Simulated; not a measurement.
**A correction line for B2PLYP/def2-TZVPP: atomisation energy**

The atomisation energy (no zero-point term) in kJ/mol of 7 molecular compounds of O: x at B2PLYP/def2-TZVPP, y at CCSD(T)/CBS estimate. Shapes, held fixed at every level: PBE0-D4/def2-TZVP. Flexible molecules stand in one conformer, not always the lowest. Programs: an electronic-structure code.

| molecule | x (kJ/mol) | y (kJ/mol) |
| --- | --- | --- |
| C2H6O (dimethyl ether) | 3311 | 3341 |
| C2H3Cl3OSi (SMILES C=CO[Si](Cl)(Cl)Cl) | 3901 | 3971 |
| C3H8O (methoxyethane) | 4544 | 4585 |
| C4H5F3O (SMILES C=CCOC(F)(F)F) | 5370 | 5425 |
| C4H10O (diethyl ether) | 5771 | 5824 |
| C2H8O4Si (SMILES CCO[Si](O)(O)O) | 6112 | ? |
| C7H16O (tert-butyl isopropyl ether) | 9454 | 9554 |

**Question.** Fit y = c + s·x to the known rows and predict y for C2H8O4Si.

**Answer.** 
1. Means of the 6 rows: x = 5391.83, y = 5450.0.
2. Σ(Δx)² = 23916715, Σ(Δx·Δy) = 24140282, so the slope is 24140282/23916715 = 1.0093.
3. Intercept: 5450.0 − (1.0093) × 5391.83 = 8.0. The largest residual of the fit is 26.
4. C2H8O4Si: 8.0 + 1.0093 × 6112 = 6177 kJ/mol.

CCSD(T)/CBS estimate gives 6209 kJ/mol, so the prediction is off by -32 kJ/mol, about the largest residual. The largest residual belongs to C2H3Cl3OSi, which stands apart and tilts the line. Uncorrected, B2PLYP/def2-TZVPP misses C2H8O4Si by -97 kJ/mol, and the other rows by 58 on average. The line removes about 65 % of this miss. Left out in turn, the other rows are missed by 17 kJ/mol on average, so much of the error is systematic among these molecules. The CBS estimate extrapolates MP2 from def2-TZVPP and def2-QZVPP and adds CCSD(T) − MP2 in the triple-zeta set, cores frozen.

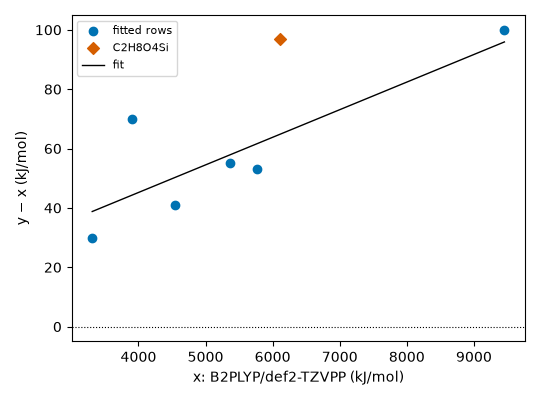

The correction y − x against x, with the fitted line and the withheld molecule.

Time and hardware: 21 timed runs behind this (inputs of 9 to 24 atoms) took 1.8 s to 2.9 min of wall time each (median 8.5 s), on 2 to 4 threads of various AMD EPYC, Arm Neoverse and Intel Xeon processors (where recorded), plus one NVIDIA H100 GPU for 12 of the runs. Some hosts and some GPUs were shared with other jobs. The program was a development build.
